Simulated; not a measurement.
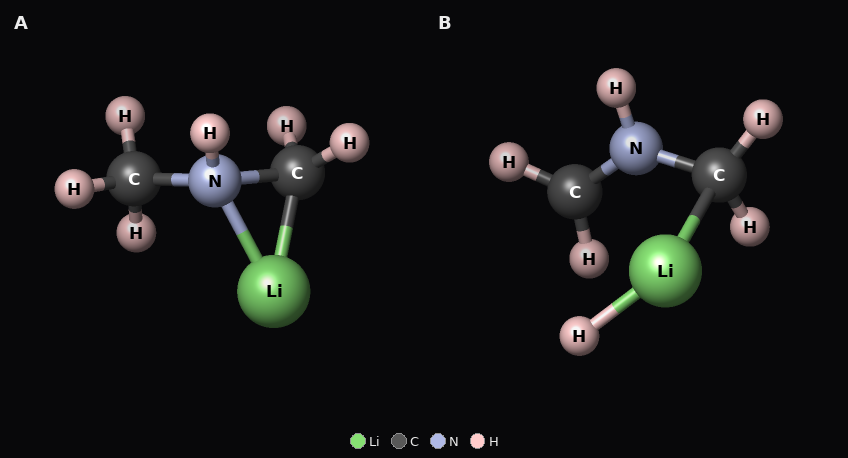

2 stationary structures of one formula. Geometries: PBE-D4/def2-SVP. Electronic energies: PBE-D4/def2-SVP, without zero-point energy. No frequency run is at hand to confirm each as a minimum. Each is one conformer, not always the lowest.

> Which is lowest in energy, and by how much?

A is lowest; B lies 139.7 kJ/mol above it.

Time and hardware: of two timed runs behind this (inputs of 10 atoms), the shorter took 35 s of wall time and the longer 39 s, on 2 threads of Arm Neoverse V1. The hosts were shared with other jobs. The program was a development build.
